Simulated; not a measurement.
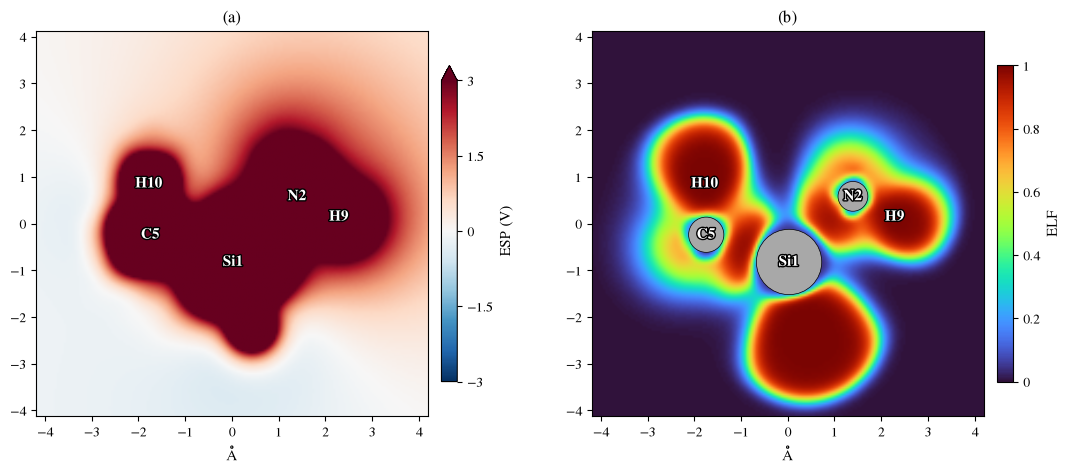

CH₈ClNSi. (a) molecular electrostatic potential; (b) ELF on the plane of atoms N2, Si1 and C5. Grey discs cover the atomic cores in the ELF map.

The product side of a reaction path; geometry: PBE0-D4/def2-TZVP.

Method: RKS PBE0-D4/def2-TZVPP.

```yaml
atoms:
  - { symbol: Si, position_ang: [-0.5804, -0.3066, -0.1836] }
  - { symbol: N, position_ang: [0.6974, -0.8712, 1.1908] }
  - { symbol: H, position_ang: [-0.0491, -1.5093, -0.9671] }
  - { symbol: H, position_ang: [-1.9935, -0.7426, -0.0827] }
  - { symbol: C, position_ang: [-0.0182, 1.0739, -1.3065] }
  - { symbol: H, position_ang: [0.9774, -0.0478, 1.7219] }
  - { symbol: Cl, position_ang: [-1.0701, 1.2010, 1.5658] }
  - { symbol: H, position_ang: [1.4878, -1.3781, 0.8024] }
  - { symbol: H, position_ang: [0.2057, -1.4786, 1.8417] }
  - { symbol: H, position_ang: [1.0021, 1.3694, -1.0419] }
  - { symbol: H, position_ang: [-0.6502, 1.9541, -1.1956] }
  - { symbol: H, position_ang: [-0.0089, 0.7357, -2.3451] }
```

### What do the fields say about this system?

Atoms in the plane: Si, N, C and H. C–Si (1.87 Å): the ELF peaks at about 0.95 between the atoms (a covalent bond). Si–N (1.96 Å): the ELF peaks at about 0.95 between the atoms (a shared but strongly polarised pair). N–H (1.02 Å): the ELF climbs to about 1 towards the hydrogen, as it does in any bond to H: a covalent bond by its length. C–H (1.09 Å): the ELF climbs to about 1 towards the hydrogen; an ordinary covalent bond to hydrogen. Outside the dense part of the molecule the potential is most negative (−0.4 V) near H4, which lies off the plane.

Run time: the PBE0-D4/def2-TZVPP run behind this (12 atoms in its input) took 2.2 s (wall time) on 4 threads of Intel Xeon 6975P-C. The command was `dft run in.yaml --threads 4 --pin off --events-out ev --progress --plain --max-ram 9574MiB`. The host was shared, and the program was a development build.
